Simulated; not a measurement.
# The 2H-WTe2 monolayer under a gate

Wanted: Fermi level and gate voltage of the 2H-WTe2 monolayer as it is charged.

Method: plane-wave DFT, PBE-D3(BJ), built-in PAW, in the first sound run; inputs show where later runs differ.

## 1. The structure

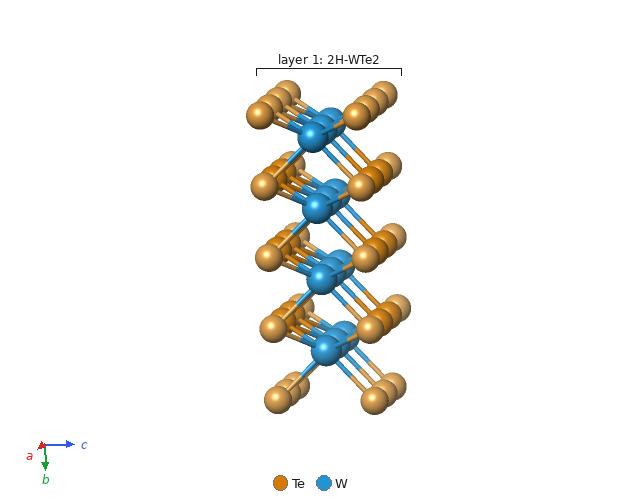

The starting structure, seen from the side, with the c axis across the page (tellurium orange, tungsten blue). 2×3×1 cells are drawn. Some periodic images of atoms are drawn too.

The cell holds 3 atoms: 2 Te and 1 W. Its edges and angles: a = 3.550 Å, b = 3.550 Å, c = 38.984 Å, α = 90.0°, β = 90.0°, γ = 120.0°. Vacuum lies along c.

## 2. Relaxing the slab

The starting cell is a guess, so the in-plane lattice and the atoms are relaxed first, with the slab cut off from its images along the normal.

Contents of input.yaml:

```yaml
crystal:
  lattice:
    - [3.55, 0.0, 0.0]
    - [-1.775, 3.0743901834, 0.0]
    - [0.0, 0.0, 38.9836318417]
  atoms:
    - { symbol: Te, position: [0.3333333333, 0.6666666667, 0.4489063531] }
    - { symbol: W, position: [0.0, 0.0, 0.5] }
    - { symbol: Te, position: [0.3333333333, 0.6666666667, 0.5510936469] }
  periodic: [true, true, false]
kpoints:
  mp_grid: { grid: [12, 12, 1] }
hamiltonian:
  xc: pbe
  dispersion: d3bj
scf:
  occupations: { method: fermi_dirac, width: 0.05 }
  convergence: { dr2_threshold: 1.0e-09 }
relax:
  f_tol: 0.004
  max_steps: 90
  cell: {}
output:
  write_potential: true
  write_density: true
  volumetric_format: npy
```

On the command line:

```sh
dft run input.yaml --threads 4 --pin off --max-ram 12288MiB --backend cpu --events-out ev --progress --plain --runs-dir out
```

Numbers of over 12 decimals in the logs are rounded to 6 here.

Log:

```text
Warning: relax.cell: scf.convergence.dr2_threshold = 1e-9 eV is looser than the 1.53419757502e-10 eV advised for a relaxation that steers and ends on the stress (1e-10 eV for each atom of the cell: 3, times the square of relax.cell.stress_2d_tol = 0.05 N/m over 14.0 Å (the atoms' height at the walk's start and 5 Å past either face), 3.576e-2 GPa, over a crystal's default 0.05). What an SCF threshold leaves in a stress goes as its square root, and in the free energy as the threshold itself, and one threshold admits the most on a small cell: [figures from the program's tests cut] Set scf.convergence.dr2_threshold to 1.53419757502e-10 eV or tighter. [rest of the remark cut]
Engine: dft, aarch64-unknown-linux-gnu
Pseudopotentials: kind: paw
Pseudopotential: Te, paw, valence charge 16, recommended cutoff 420 eV (normal), Te.paw
Pseudopotential: W, paw, valence charge 14, recommended cutoff 420 eV (normal), W.paw
Functional definition: PBE
  parameter kappa = 0.804
  parameter beta = 0.066725
  exchange = pbe_x(kappa = kappa, mu = beta*pi^2/3)
  correlation = pbe_c(beta = beta)
Crystal: 3 atoms, lattice volume = 425.471 Å³
Basis set: ecut = 420 eV, 8213 PW (Γ), exchange–correlation on 48×48×540 points (8 copies of the dense FFT grid, shifted against one another)
Bands: 28, of which v1, the nominal top of the filled ones, is band 23 counted from 1 (22 counted from 0)
Symmetry: 12 space group operations
Space group: P-6m2 (ITA 187), of the structure as read, at distance tolerance 7.5e-5 Å
k-points: 19 of 144 (time reversal used)
Non-local potential: Te, projectors of the file, l = 0: 2, l = 1: 2, l = 2: 2, l = 3: 2
Non-local potential: W, projectors of the file, l = 0: 3, l = 1: 2, l = 2: 2, l = 3: 1
PAW form: soft (Blöchl's): semilocal exchange-correlation on the pseudo side does not see the compensation charge
PAW one-centre angular grid: Te, 590 points (default); XC on 64 Gauss nodes
PAW one-centre angular grid: W, 590 points (default); XC on 64 Gauss nodes
Initial density: superposition of atomic densities (neutral atoms: chi_scale 0, normalization atom), corrected by the library's trained network
Initial wavefunctions: pseudopotential atomic-orbital guess
Functional: x = pbe(κ = 0.804, μ = 0.219515), c = pbe(β = 0.066725)
SCF iter   1: F=—  HF=-24345.652288 eV  |F-HF|=—  |Δ(HF+E_count)|=         —  Δρ=1.99e-3  dr2=1.56e-2  ethr=1.77e-3  ⟨swp⟩=15.0  Hψ=3917  notcnv=0
preconditioner: auto → Resta (q_TF=auto, 1.883 Å⁻¹)  ε∞=2.2  [insulator: Δε(μ)=0.926 eV  Ē_g=6.973 eV  σ=0.050 eV  W_gap=1.00  n_scr=22 (ndim 8)  ℏωp=7.6 eV  f_vac=0.787  D(μ)=0.00/eV (n_scr^D=0)  ε∞_Penn≈2.2  vacuum switching on, ρ_ref=3.5e-3 e/Å³]
SCF iter   2: F=—  HF=-24345.655042 eV  |F-HF|=—  |Δ(HF+E_count)|=   2.75e-3  Δρ=1.05e-3  dr2=5.04e-3  ethr=3.40e-5  ⟨swp⟩=3.4  Hψ=1315  notcnv=0  defer=2
SCF iter   3: F=—  HF=-24345.658248 eV  |F-HF|=—  |Δ(HF+E_count)|=   3.21e-3  Δρ=9.54e-4  dr2=1.56e-2  ethr=1.10e-5  ⟨swp⟩=3.1  Hψ=914  notcnv=0  defer=2  recentre
SCF iter   4: F=—  HF=-24345.657045 eV  |F-HF|=—  |Δ(HF+E_count)|=   1.20e-3  Δρ=2.14e-4  dr2=2.60e-4  ethr=1.10e-5  ⟨swp⟩=2.8  Hψ=811  notcnv=0  defer=2
SCF iter   5: F=—  HF=-24345.657108 eV  |F-HF|=—  |Δ(HF+E_count)|=   6.33e-5  Δρ=4.91e-5  dr2=1.44e-5  ethr=5.66e-7  ⟨swp⟩=3.2  Hψ=922  notcnv=0  defer=2
SCF iter   6: F=—  HF=-24345.657100 eV  |F-HF|=—  |Δ(HF+E_count)|=   7.91e-6  Δρ=1.44e-5  dr2=2.93e-6  ethr=3.13e-8  ⟨swp⟩=3.5  Hψ=1115  notcnv=0  defer=2
SCF iter   7: F=—  HF=-24345.657123 eV  |F-HF|=—  |Δ(HF+E_count)|=   2.29e-5  Δρ=4.27e-6  dr2=2.46e-7  ethr=6.36e-9  ⟨swp⟩=2.2  Hψ=685  notcnv=0  defer=2
SCF iter   8: F=-24345.657123 eV  HF=-24345.657123 eV  |F-HF|=2.12e-9  |Δ(HF+E_count)|=   3.51e-8  Δρ=4.30e-7  dr2=6.12e-10  ethr=2.17e-12  ⟨swp⟩=13.3  Hψ=5178  notcnv=0
SCF 1 converged in 8 iterations: F = -24345.657123 eV  dr2 = 6.12e-10
  greatest PAW one-centre occupation: 1.000 electrons in one spin orbital (limit 2), on the W atom at site 1 (counted from 0), in its partial waves of l = 0
relax step   1: F+E_penalty+E_count = -24345.65712298 eV  Δ(F+E_penalty+E_count) = +0.000e0 eV  max|allowed force component| = 2.089e0 eV/Å  Δτ_max = 0.0000 Å  P = -5.402 N/m  Ω = 425.471 Å³  fix = [c, alpha, beta]  reactions: c -0.000 N/m  (8 SCF iters, accepted)
Crystal: 3 atoms, lattice volume = 420.951 Å³
Basis set: ecut = 420 eV, 8129 PW (Γ), exchange–correlation on 48×48×540 points (8 copies of the dense FFT grid, shifted against one another)
Initial density: handed on by an earlier stage of this run
Initial wavefunctions: those handed on with the density
iter 1 solved again at ethr=7.47e-4 eV; its pass at ethr=3.10e-3 eV (dr2=3.44e-1 eV) is discarded
SCF iter   1: F=—  HF=-24346.130468 eV  |F-HF|=—  |Δ(HF+E_count)|=         —  Δρ=6.44e-3  dr2=3.48e-1  ethr=7.47e-4  ⟨swp⟩=2.0  Hψ=4071  notcnv=0
preconditioner: auto → Resta (q_TF=auto, 1.886 Å⁻¹)  ε∞=2.0  [insulator: Δε(μ)=0.999 eV  Ē_g=7.529 eV  σ=0.050 eV  W_gap=1.00  n_scr=22 (ndim 8)  ℏωp=7.7 eV  f_vac=0.798  D(μ)=0.00/eV (n_scr^D=0)  ε∞_Penn≈2.0  vacuum switching on, ρ_ref=4.1e-3 e/Å³]
SCF iter   2: F=—  HF=-24346.143883 eV  |F-HF|=—  |Δ(HF+E_count)|=   1.34e-2  Δρ=5.48e-3  dr2=5.16e-1  ethr=7.47e-4  ⟨swp⟩=4.1  Hψ=958  notcnv=0
SCF iter   3: F=—  HF=-24346.080475 eV  |F-HF|=—  |Δ(HF+E_count)|=   6.34e-2  Δρ=2.13e-3  dr2=1.69e-2  ethr=7.47e-4  ⟨swp⟩=3.9  Hψ=1077  notcnv=0  defer=3
SCF iter   4: F=—  HF=-24346.076511 eV  |F-HF|=—  |Δ(HF+E_count)|=   3.96e-3  Δρ=4.73e-4  dr2=5.93e-4  ethr=3.67e-5  ⟨swp⟩=3.3  Hψ=931  notcnv=0  defer=3
SCF iter   5: F=—  HF=-24346.076489 eV  |F-HF|=—  |Δ(HF+E_count)|=   2.16e-5  Δρ=1.01e-4  dr2=5.90e-5  ethr=1.29e-6  ⟨swp⟩=3.8  Hψ=1162  notcnv=0  defer=3
SCF iter   6: F=—  HF=-24346.076507 eV  |F-HF|=—  |Δ(HF+E_count)|=   1.81e-5  Δρ=2.16e-5  dr2=2.92e-6  ethr=1.28e-7  ⟨swp⟩=3.1  Hψ=807  notcnv=0  defer=3
SCF iter   7: F=—  HF=-24346.076525 eV  |F-HF|=—  |Δ(HF+E_count)|=   1.72e-5  Δρ=3.38e-6  dr2=8.36e-8  ethr=6.34e-9  ⟨swp⟩=3.3  Hψ=999  notcnv=0  defer=3
SCF iter   8: F=—  HF=-24346.076525 eV  |F-HF|=—  |Δ(HF+E_count)|=   6.10e-8  Δρ=8.23e-7  dr2=4.08e-9  ethr=1.82e-10  ⟨swp⟩=3.2  Hψ=1146  notcnv=0  defer=3
SCF iter   9: F=-24346.076525 eV  HF=-24346.076525 eV  |F-HF|=1.36e-9  |Δ(HF+E_count)|=   9.78e-9  Δρ=1.88e-7  dr2=2.30e-10  ethr=2.17e-12  ⟨swp⟩=13.0  Hψ=4254  notcnv=0
SCF 2 converged in 9 iterations: F = -24346.076525 eV  dr2 = 2.30e-10
  greatest PAW one-centre occupation: 0.999 electrons in one spin orbital (limit 2), on the W atom at site 1 (counted from 0), in its partial waves of l = 0
relax step   2: F+E_penalty+E_count = -24346.07652459 eV  Δ(F+E_penalty+E_count) = -4.194e-1 eV  max|allowed force component| = 2.921e-1 eV/Å  Δτ_max = 0.1959 Å  P = -0.044 N/m  Ω = 420.951 Å³  energy of the carried Pulay correction = +1.614e-4 eV  fix = [c, alpha, beta]  reactions: c -0.000 N/m  (9 SCF iters, accepted)
Crystal: 3 atoms, lattice volume = 416.160 Å³
Basis set: ecut = 420 eV, 8081 PW (Γ), exchange–correlation on 48×48×540 points (8 copies of the dense FFT grid, shifted against one another)
iter 1 solved again at ethr=6.91e-6 eV; its pass at ethr=3.10e-3 eV (dr2=3.18e-3 eV) is discarded
SCF iter   1: F=—  HF=-24346.085399 eV  |F-HF|=—  |Δ(HF+E_count)|=         —  Δρ=8.58e-4  dr2=3.14e-3  ethr=6.91e-6  ⟨swp⟩=3.1  Hψ=4006  notcnv=0
preconditioner: auto → Resta (q_TF=auto, 1.890 Å⁻¹)  ε∞=2.0  [insulator: Δε(μ)=1.214 eV  Ē_g=7.571 eV  σ=0.050 eV  W_gap=1.00  n_scr=22 (ndim 8)  ℏωp=7.7 eV  f_vac=0.794  D(μ)=0.00/eV (n_scr^D=0)  ε∞_Penn≈2.0  vacuum switching on, ρ_ref=4.2e-3 e/Å³]
SCF iter   2: F=—  HF=-24346.084747 eV  |F-HF|=—  |Δ(HF+E_count)|=   6.53e-4  Δρ=3.99e-4  dr2=9.08e-4  ethr=6.83e-6  ⟨swp⟩=3.4  Hψ=1003  notcnv=0
SCF iter   3: F=—  HF=-24346.084821 eV  |F-HF|=—  |Δ(HF+E_count)|=   7.48e-5  Δρ=3.57e-4  dr2=1.59e-3  ethr=1.97e-6  ⟨swp⟩=3.1  Hψ=926  notcnv=0
SCF iter   4: F=—  HF=-24346.084638 eV  |F-HF|=—  |Δ(HF+E_count)|=   1.84e-4  Δρ=1.09e-4  dr2=3.15e-5  ethr=1.97e-6  ⟨swp⟩=2.7  Hψ=729  notcnv=0
SCF iter   5: F=—  HF=-24346.084643 eV  |F-HF|=—  |Δ(HF+E_count)|=   5.04e-6  Δρ=2.03e-5  dr2=2.56e-6  ethr=6.86e-8  ⟨swp⟩=3.7  Hψ=1015  notcnv=0
SCF iter   6: F=—  HF=-24346.084660 eV  |F-HF|=—  |Δ(HF+E_count)|=   1.71e-5  Δρ=4.00e-6  dr2=2.32e-7  ethr=5.57e-9  ⟨swp⟩=3.2  Hψ=915  notcnv=0
SCF iter   7: F=—  HF=-24346.084660 eV  |F-HF|=—  |Δ(HF+E_count)|=   2.17e-8  Δρ=1.31e-6  dr2=1.95e-8  ethr=5.05e-10  ⟨swp⟩=3.1  Hψ=878  notcnv=0
SCF iter   8: F=-24346.084660 eV  HF=-24346.084660 eV  |F-HF|=1.10e-9  |Δ(HF+E_count)|=   9.99e-9  Δρ=1.49e-7  dr2=1.28e-10  ethr=2.17e-12  ⟨swp⟩=12.5  Hψ=4969  notcnv=0
SCF 3 converged in 8 iterations: F = -24346.084660 eV  dr2 = 1.28e-10
relax step   3: F+E_penalty+E_count = -24346.08466000 eV  Δ(F+E_penalty+E_count) = -8.135e-3 eV  max|allowed force component| = 7.355e-2 eV/Å  Δτ_max = 0.0327 Å  P = -0.197 N/m  Ω = 416.160 Å³  energy of the carried Pulay correction = +3.344e-4 eV  fix = [c, alpha, beta]  reactions: c -0.000 N/m  (8 SCF iters, accepted)
[...]
relax step   4: F+E_penalty+E_count = -24346.08505429 eV  Δ(F+E_penalty+E_count) = -3.943e-4 eV  max|allowed force component| = 2.308e-3 eV/Å  Δτ_max = 0.0044 Å  P = -0.007 N/m  Ω = 415.865 Å³  energy of the carried Pulay correction = +3.451e-4 eV  fix = [c, alpha, beta]  reactions: c -0.000 N/m  (7 SCF iters, accepted)
Initial wavefunctions: pseudopotential atomic-orbital guess (no wavefunctions were taken with the density)
iter 1 solved again at ethr=3.57e-8 eV; its pass at ethr=3.10e-3 eV (dr2=1.64e-5 eV) is discarded
SCF iter   1: F=—  HF=-24346.084650 eV  |F-HF|=—  |Δ(HF+E_count)|=         —  Δρ=1.48e-5  dr2=1.27e-7  ethr=3.57e-8  ⟨swp⟩=7.7  Hψ=6655  notcnv=0
preconditioner: auto → Resta (q_TF=auto, 1.890 Å⁻¹)  ε∞=2.0  [insulator: Δε(μ)=1.199 eV  Ē_g=7.578 eV  σ=0.050 eV  W_gap=1.00  n_scr=22 (ndim 8)  ℏωp=7.7 eV  f_vac=0.795  D(μ)=0.00/eV (n_scr^D=0)  ε∞_Penn≈2.0  vacuum switching on, ρ_ref=4.2e-3 e/Å³]
SCF iter   2: F=—  HF=-24346.084677 eV  |F-HF|=—  |Δ(HF+E_count)|=   2.74e-5  Δρ=7.42e-6  dr2=3.53e-8  ethr=2.76e-10  ⟨swp⟩=3.9  Hψ=1359  notcnv=0
SCF iter   3: F=—  HF=-24346.084677 eV  |F-HF|=—  |Δ(HF+E_count)|=   4.49e-8  Δρ=2.23e-6  dr2=6.01e-8  ethr=7.67e-11  ⟨swp⟩=2.9  Hψ=1126  notcnv=0
SCF iter   4: F=—  HF=-24346.084677 eV  |F-HF|=—  |Δ(HF+E_count)|=   6.58e-9  Δρ=1.01e-6  dr2=4.28e-9  ethr=7.67e-11  ⟨swp⟩=3.1  Hψ=809  notcnv=0
SCF iter   5: F=-24346.084677 eV  HF=-24346.084677 eV  |F-HF|=3.09e-10  |Δ(HF+E_count)|=  4.00e-10  Δρ=2.37e-7  dr2=8.05e-11  ethr=2.17e-12  ⟨swp⟩=15.9  Hψ=5006  notcnv=0
SCF 5 converged in 5 iterations: F = -24346.084677 eV  dr2 = 8.05e-11
relax step   5: F+E_penalty+E_count = -24346.08467731 eV  Δ(F+E_penalty+E_count) = +3.770e-4 eV  max|allowed force component| = 2.249e-3 eV/Å  Δτ_max = 0.0000 Å  P = -0.005 N/m  Ω = 415.865 Å³  fix = [c, alpha, beta]  reactions: c -0.000 N/m  stress off target by 5.19e-3 N/m on what of the cell is left free  SCF on the basis re-selected at this cell (its energy is not comparable with the rows above)  (5 SCF iters)
basis re-selected at this cell: Δ(F+E_penalty+E_count) = +3.770e-4 eV, ΔP = +0.002 N/m vs the last step (what re-selecting the basis moved, of the pressure what is left beyond the Pulay correction that the steps carried, after the strain that the cell walked since its last selection, with what the two solves' SCF thresholds leave and, on support functions, any second-order correction that the steps lacked; it is no m [...]
SCF converged after 5 iterations
Free energy (F): -24346.084677 eV
Harris-Foulkes:  -24346.084677 eV  (|F-HF|=3.09e-10)
Internal energy: -24346.084677 eV  (E = F + TS)
E sigma→0 (E₀):  -24346.084677 eV
Entropy (-TS):   -0.000000 eV (-0.000 meV/atom)
Fermi energy:    -4.053352 eV
--- Per-component energies (eV) ---
  E_band       = -1404.848355
  E_kinetic    = 813.198597
  E_local      = -144734.201683  (includes V_loc(G=0)·N_el)
  E_nonlocal   = -618.296997
  E_hartree    = 72234.461469
  E_xc         = -515.790715
  E_vxc        = -447.528716  (∫ρ·V_xc dr)
  E_paw        = -17888.508808  (= ΣΔE_a)
  E_vpaw       = -886.941461  (= ΣTr[D̂ρ^β])
  E_aug_tail   = -0.000401  (compensation charges beyond the density's cutoff)
  E_ewald      = 66364.219574
  E_disp       = -1.165713  (pairwise vdW)
  E_smearing   = -0.000000  (= −TS)
  E_closure    = 0.000000  (closes the sum)
  Σ components = -24346.084677   (vs F -24346.084677, Δ=0.00e0)
--- Forces (eV/Å), atoms counted from 1 ---
  atom   1  Te     0.00000000    -0.00000000     0.00224903
  atom   2  W     -0.00000000     0.00000000    -0.00000000
  atom   3  Te    -0.00000000    -0.00000000    -0.00224903
  max |Σ_I F_I| component: 1.62e-17 eV/Å
--- 2D stress c σ (N/m, compression-positive) ---
       -0.005195      -0.000000       0.000000
        0.000000      -0.005195       0.000000
        0.000000       0.000000      -0.000000
  P = ½ c Tr σ = -0.0052 N/m
--- Band table (eV; the first three rows and the last of 19) ---
  k-point 0: bands = [... 19 lower, -6.4019, -5.4814, -5.4814, -5.2790, -1.4602, -1.4602, -1.1955, -1.1955, ... 1 higher]
  k-point 1: bands = [... 19 lower, -6.3152, -5.6317, -5.4980, -5.2795, -1.8312, -1.8164, -1.4050, -1.3446, ... 1 higher]
  k-point 2: bands = [... 19 lower, -6.0723, -5.9932, -5.7117, -5.3502, -2.6592, -2.2675, -1.8737, -1.0948, ... 1 higher]
  k-point 18: bands = [... 19 lower, -7.9349, -7.8502, -6.6064, -4.6433, -3.4445, -2.6370, -1.7209, -0.4586, ... 1 higher]
  the weakly bound empty levels are not read free of the cell's end (no_gap_told)
--- Relaxed structure (4 steps of the walk, 4 accepted, 1 SCFs on fresh bases) ---
  F+E_penalty+E_count = -24346.08467731 eV   max|allowed force component| = 2.249e-3 eV/Å   (the final SCF, on the basis selected at the relaxed cell)
  cell:  # Å, volume = 415.8653 Å³
    - [3.509699, 0, 0]
    - [-1.754850, 3.039489, 0]
    - [0, 0, 38.9836318417]
  atoms:
    - { symbol: Te, position: [0.333333, 0.666667, 0.453208] }
    - { symbol: W, position: [0, -2.878355989888598e-17, 0.5] }
    - { symbol: Te, position: [0.333333, 0.666667, 0.546792] }
```

The job ended after 28 s (4 threads of Arm Neoverse V1, shared host; peak memory 0.76 GiB; 1.8 min of CPU time).

Step by step:

```tsv
step	energy less that of the first step (eV)	largest force component (eV/Å)	volume (Å³)
1	0.0000	2.0895	425.47
2	-0.4194	0.2921	420.95
3	-0.4275	0.0735	416.16
4	-0.4279	0.0023	415.87
5*	-0.4276	0.0022	415.87
```

Relaxation steps marked * repeat the geometry before them on a plane-wave basis chosen anew for their cell, so energy and pressure can jump there.

The run keeps the 12 symmetry operations that it works with, so distortions that break them were not tested.

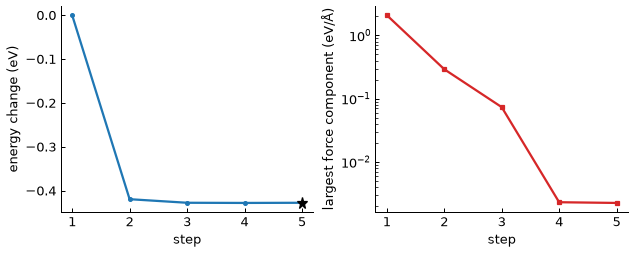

Energy and largest force along the relaxation. Stars mark steps on a basis chosen anew.

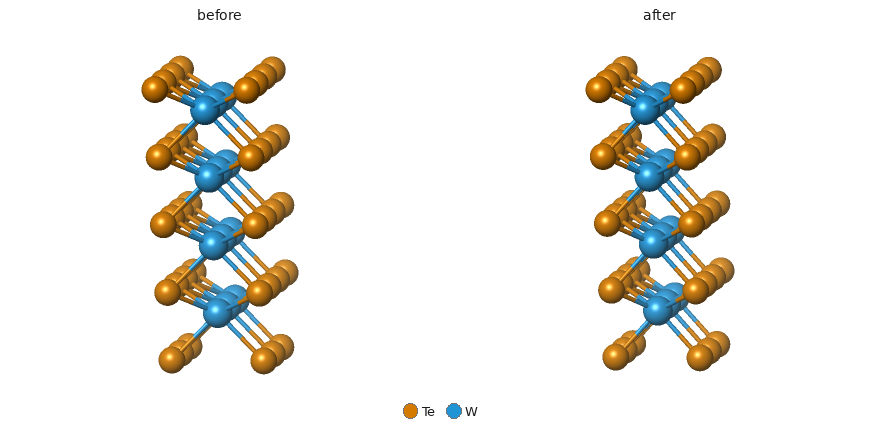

The structure before and after the relaxation, drawn at the same scale.

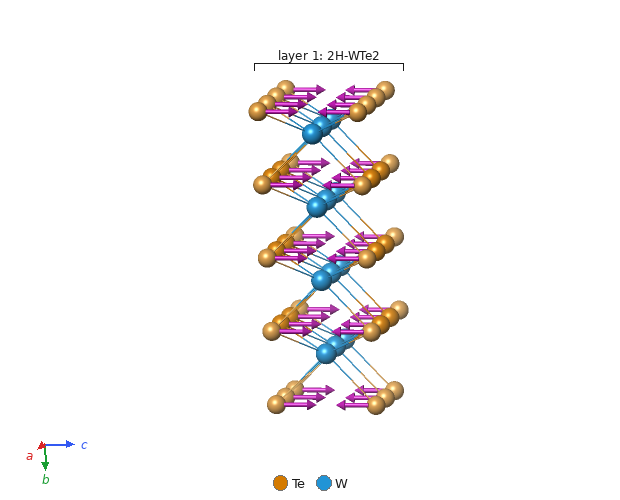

Displacements in the relaxation, exaggerated, measured against the changing cell; the longest in the cell stands for 0.17 Å. 2×3×1 cells are drawn. Some periodic images of atoms are drawn too.

```tsv
cell as run	before	after	change
a (Å)	3.550	3.510	-1.1 %
b (Å)	3.550	3.510	-1.1 %
```

The atoms that moved most (Å, along periodic axes as changes of fractional coordinates times the final cell, across vacuum about the mean position):

```tsv
atom	dx	dy	dz	length
Te3	0.000	0.000	-0.168	0.168
Te1	0.000	0.000	0.168	0.168
```

Final coordinates:

```cif
data_structure
_symmetry_space_group_name_H-M 'P 1'
_symmetry_Int_Tables_number 1
_cell_length_a 3.5097
_cell_length_b 3.5097
_cell_length_c 38.9836
_cell_angle_alpha 90.000
_cell_angle_beta 90.000
_cell_angle_gamma 120.000
_cell_volume 415.87
loop_
_atom_site_label
_atom_site_type_symbol
_atom_site_fract_x
_atom_site_fract_y
_atom_site_fract_z
_atom_site_occupancy
Te1 Te 0.33333 0.66667 0.45321 1
W2 W 0.00000 0.00000 0.50000 1
Te3 Te 0.33333 0.66667 0.54679 1
```

The lattice constant a goes from 3.550 to 3.510 Å.

(Continued in part 2 of 3.)

[Logs are printed without paths, hosts, clocks, repeated set-up lines and the standing remarks that a program may print on its own settings, such as how far it seeks lower states.]

[Hosts, paths, dates, database ids (printed as entryN), source tags and the programs' standing remarks are cut or masked in the printed files.]

[Maps of the electrostatic potential energy from the program leave out the sawtooth potential of an applied field or a dipole correction, so their vacuum need not be flat; planar profiles and work functions include it.]
